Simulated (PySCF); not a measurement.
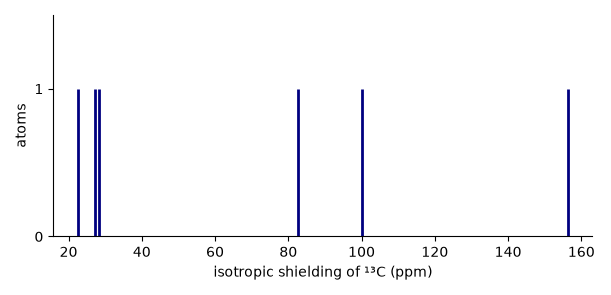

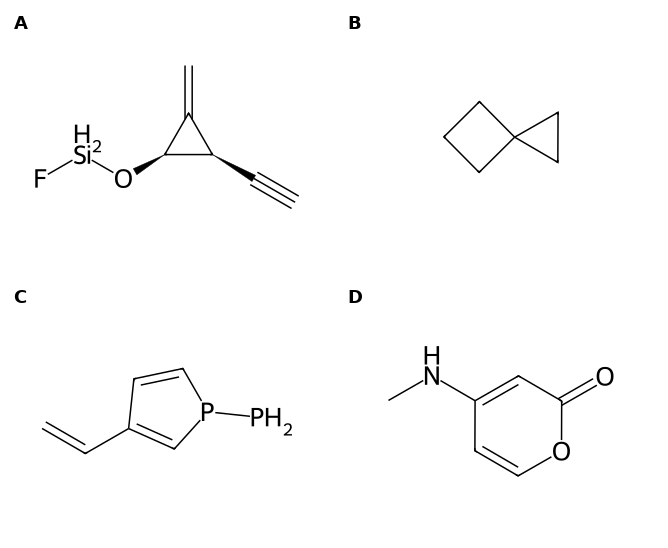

The sticks are computed shieldings of one of the molecules, for one fixed geometry (GFN2-xTB) with near-equal lines merged to their mean. Low shielding means a high chemical shift. Method: GIAO PBE0/pcSseg-1 NMR shielding, non-relativistic, gas phase (PySCF 2.14.0).

Match the spectrum to a structure.

Answer. D, `CNc1ccoc(=O)c1`. Its 6 C atoms give lines at 22.5, 27.2, 28.4, 82.8, 100.0, 156.3 ppm.

The geometry is semi-empirical. Around P, Si such bond lengths and angles can be off by a tenth of an ångström or more and by several degrees, and values that hang on the shape move with them.

Cost: 4 timed runs behind this (PBE0/pcSseg-1 NMR shielding; inputs of 16 atoms) needed 25 to 67 s of wall time each, on one thread of Arm Neoverse N1. The hosts were shared with other jobs, which can slow a run.
